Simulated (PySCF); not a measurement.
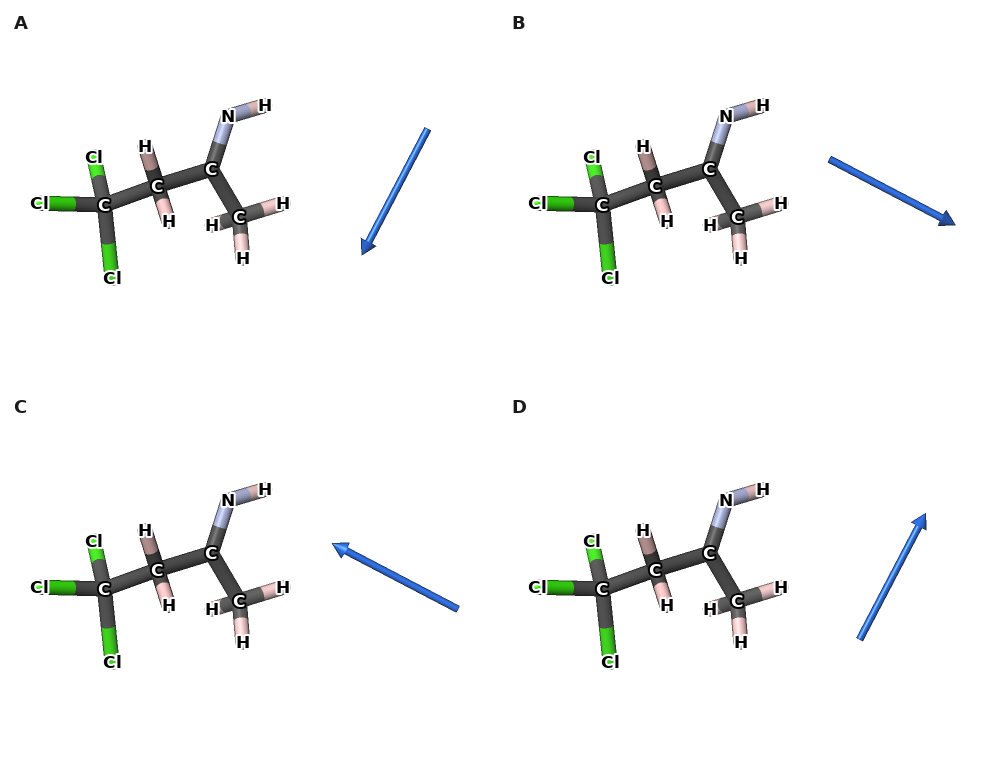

The same molecule four times, each with an arrow. Geometry: an end point of a reaction path computed with GFN2-xTB. Properties computed with PBE0/pcSseg-1, gas phase (PySCF 2.14.0).

Which arrow points along the dipole moment, from the negative to the positive end?

B. The dipole moment is 2.53 D.

Run time: the PBE0/pcSseg-1 NMR shielding run behind this (14 atoms in its input) took 69 s of wall time on one thread (processor not recorded).
